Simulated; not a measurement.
CH4SSi: several calculations on one system

### Relaxation

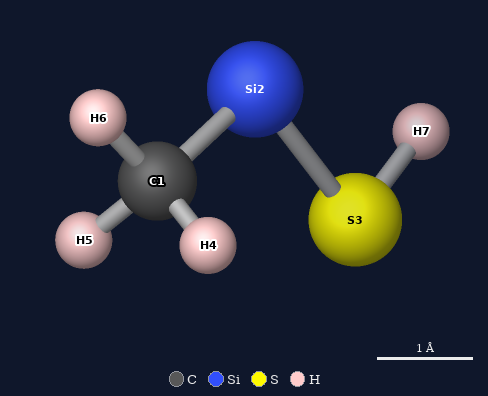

Starting structure of CH4SSi (coarse preliminary run). A ball-and-stick model, seen from a free direction.

The calculation used RKS PBE-D4/def2-SVP.

Input file:
```yaml
crystal:
  periodic: [false, false, false]
  atoms:
    - {symbol: C, position_ang: [-0.860100, 0.607000, -0.241300]}
    - {symbol: Si, position_ang: [0.302000, -0.055400, 0.940700]}
    - {symbol: S, position_ang: [1.623500, -1.342200, -0.129900]}
    - {symbol: H, position_ang: [-1.416100, -0.124100, -0.747300]}
    - {symbol: H, position_ang: [-0.407900, 1.226400, -1.052400]}
    - {symbol: H, position_ang: [-1.615600, 1.333300, 0.250800]}
    - {symbol: H, position_ang: [2.435400, -1.713000, 0.933600]}
basis:
  gaussian: {orbitals: def2-SVP}
hamiltonian: {xc: pbe, dispersion: d4}
relax: {f_tol: 0.03, max_steps: 250}
```

> What does the optimiser find from here?

The optimiser took 23 steps. The atom that moves furthest after the best rigid fit is Si2 (0.47 Å). Largest moves by element: Si 0.47 Å, S 0.38 Å, H 0.30 Å, C 0.04 Å. Among the contacts that change: C1–Si2 1.785 → 1.925 Å, C1–H4 1.049 → 1.109 Å, C1–H6 1.158 → 1.112 Å, Si2–S3 2.133 → 2.162 Å. Among the angles between lasting bonds that change: C1–Si2–S3 107.2° → 95.7°, Si2–C1–H5 115.0° → 106.5°, H4–C1–H5 104.5° → 107.9°. Among other motions, groups turn about C1–Si2 by about 40°.

Final geometry:

```xyz
7

C    -0.8373    0.6250   -0.2707
Si    0.6071    0.3007    0.9604
S     1.3081   -1.5045   -0.0016
H    -1.1767   -0.2327   -0.8868
H    -0.4901    1.4286   -0.9629
H    -1.7071    1.0506    0.2753
H     2.3573   -1.7356    0.8405
```

The end point in the same view:

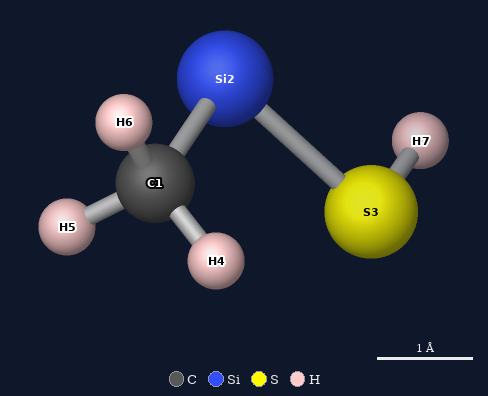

### Relaxation

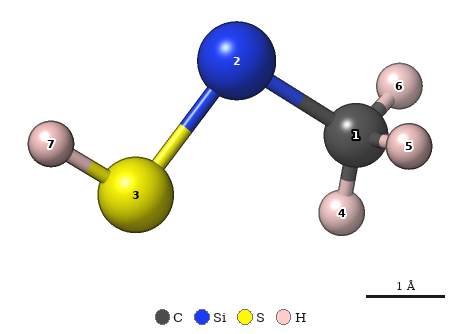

This is the input geometry for a relaxation of CH$_{4}$SSi. Style: ball-and-stick. Shown at a tilt.

These are results of RKS PBE0-D4/def2-TZVP, not measurements.

The input:
```yaml
crystal:
  periodic: [false, false, false]
  atoms:
    - {symbol: C, position_ang: [-0.833514, 0.629557, -0.271870]}
    - {symbol: Si, position_ang: [0.587957, 0.278957, 0.978662]}
    - {symbol: S, position_ang: [1.310961, -1.502013, -0.011807]}
    - {symbol: H, position_ang: [-1.159257, -0.214018, -0.914218]}
    - {symbol: H, position_ang: [-0.474977, 1.449724, -0.938285]}
    - {symbol: H, position_ang: [-1.714465, 1.040773, 0.267268]}
    - {symbol: H, position_ang: [2.344494, -1.750980, 0.844450]}
basis:
  gaussian: {orbitals: def2-TZVP}
hamiltonian: {xc: pbe0, dispersion: d4}
relax: {f_tol: 0.005, max_steps: 200}
```

> Predict the outcome.

The energy falls by 0.034 eV in 13 accepted moves (14 points after the start). Largest force component: 0.53 eV/Å at the start, 0.0037 eV/Å at the end. The line search rejected the trial step at point 10 of the run, counted from 0. The largest move after the best rigid fit is that of H5, 0.095 Å. Largest moves by element: H 0.095 Å, Si 0.091 Å, S 0.065 Å, C 0.016 Å. Among the contacts that change: Si2–S3 2.162 → 2.131 Å, C1–Si2 1.925 → 1.900 Å, S3–H7 1.365 → 1.344 Å, C1–H5 1.116 → 1.099 Å. The run took about 60 core-seconds on a shared host.

History of the run:

```
step  E − E(0), eV  largest force component, eV/Å      note
   0        0.0000                         0.5272          
   1       -0.0297                         0.2086          
   2       -0.0319                         0.0885          
   3       -0.0334                         0.0256          
   4       -0.0334                         0.0078          
   5       -0.0334                         0.0108          
   6       -0.0334                         0.0056          
   7       -0.0335                         0.0253          
   8       -0.0336                         0.0343          
   9       -0.0336                         0.0387          
  10       -0.0336                         0.0587  rejected
  11       -0.0337                         0.0243          
  12       -0.0337                         0.0071          
  13       -0.0337                         0.0088          
  14       -0.0337                         0.0037
```

The structure at the end:

```xyz
7

C    -0.8329    0.6199   -0.2593
Si    0.5242    0.2214    1.0097
S     1.3281   -1.4476   -0.0439
H    -1.1826   -0.2183   -0.8656
H    -0.4163    1.3751   -0.9400
H    -1.6868    1.0889    0.2369
H     2.3275   -1.7074    0.8165
```

After the run, drawn alike:

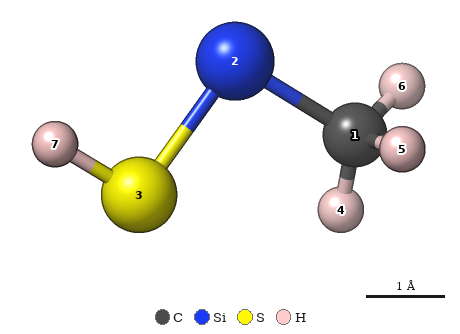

### Scan

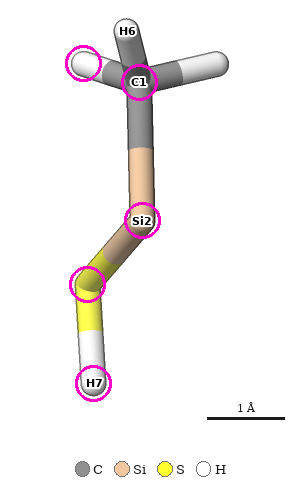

Energy scan for CH4SSi, in which the H4–C1–Si2 angle and the C1–Si2–S3–H7 dihedral angle are varied on a grid, with the rest of the molecule carried along rigidly. The picture shows the minimum geometry. The ringed atoms are those of the scanned coordinate. Style: stick. Shown almost along the central bond, with a slight tilt.

Computed with an electronic-structure code: CCSD(T), basis def2-TZVPP, on geometries moved rigidly from the minimum at PBE0-D4/def2-TZVP. Coupled cluster with a frozen core. Energies are counted from the PBE0-D4/def2-TZVP minimum geometry at the same level.

Input file:
```yaml
crystal:
  periodic: [false, false, false]
  atoms:
    - {symbol: C, position_ang: [-0.832860, 0.619891, -0.259256]}
    - {symbol: Si, position_ang: [0.524565, 0.221719, 1.009429]}
    - {symbol: S, position_ang: [1.327947, -1.447788, -0.043825]}
    - {symbol: H, position_ang: [-1.182890, -0.218473, -0.865180]}
    - {symbol: H, position_ang: [-0.416463, 1.374828, -0.940392]}
    - {symbol: H, position_ang: [-1.686630, 1.089224, 0.237039]}
    - {symbol: H, position_ang: [2.327530, -1.707400, 0.816385]}
basis:
  gaussian: {orbitals: def2-TZVPP}
correlation: {method: ccsd_t}
```

Q: What energies does the calculation give on a grid with rows 86.0, 96.0, 106.0, 116.0, 126.0, 136.0, 146.0 and columns 2.6, 54.0, 105.4, 156.8, 208.3, 259.7, 311.1 (H4–C1–Si2 angle (°); C1–Si2–S3–H7 dihedral angle (°))?

A: Rows: H4–C1–Si2 angle (°); columns: C1–Si2–S3–H7 dihedral angle (°); values in kcal/mol.

```tsv
	2.6	54.0	105.4	156.8	208.3	259.7	311.1
86.0	16.6	23.3	27.8	15.4	16.5	28.6	23.0
96.0	9.1	16.5	20.7	7.9	9.3	21.8	15.4
106.0	4.5	12.6	16.7	3.3	5.1	18.0	10.9
116.0	3.1	11.8	15.6	1.8	4.0	17.1	9.4
126.0	4.8	13.9	17.5	3.3	5.9	19.2	11.0
136.0	9.5	19.0	22.2	7.9	10.7	24.3	15.6
146.0	17.3	27.0	29.9	15.3	18.6	32.3	23.2
```

In pairs of (H4–C1–Si2 angle (°); C1–Si2–S3–H7 dihedral angle (°)): the lowest computed point lies at (116.0, 156.8) (1.8 kcal/mol), the highest at (146.0, 259.7) (32.3 kcal/mol). At 50 of the 50 structures the mean-field solution behind CCSD(T) isn't stable (a lower one of broken symmetry exists), so those energies are less reliable.
